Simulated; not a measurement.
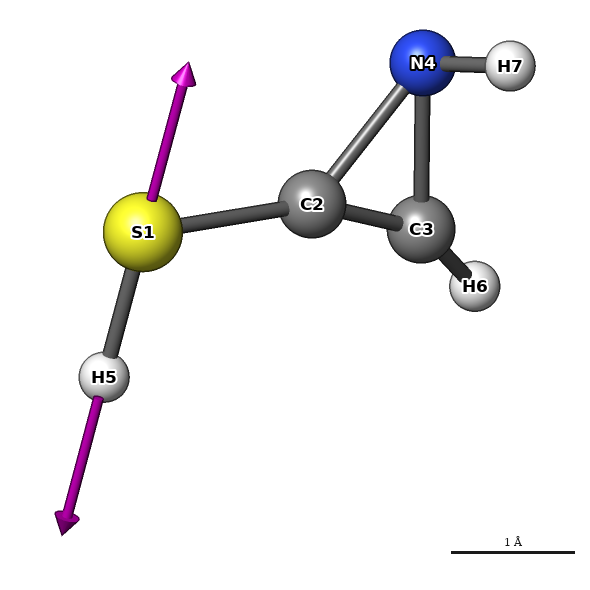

Arrows show the forces on the atoms, 2 Å of arrow for 1 eV/Å; forces under a tenth of the largest aren't drawn. Level of theory: PBE0-D4/def2-TZVP.

> Along which bond is the force strongest?

S1–H5, now 1.322 Å: the forces push its atoms apart, so a first step downhill lengthens it.

List the force components in the frame of the picture (x right, y up, z towards the viewer), in eV/Å.

| atom | Fx | Fy | Fz |
| --- | --- | --- | --- |
| S1 | 0.15 | 0.57 | 0.24 |
| C2 | 0.00 | 0.00 | 0.00 |
| C3 | 0.00 | 0.00 | 0.00 |
| N4 | 0.00 | 0.00 | 0.00 |
| H5 | −0.15 | −0.57 | −0.24 |
| H6 | 0.00 | 0.00 | 0.00 |
| H7 | 0.00 | 0.00 | 0.00 |

Run time: the run behind this (7 atoms in its input) needed 7.5 s (wall time) on 2 threads (processor not recorded). The program was a development build.
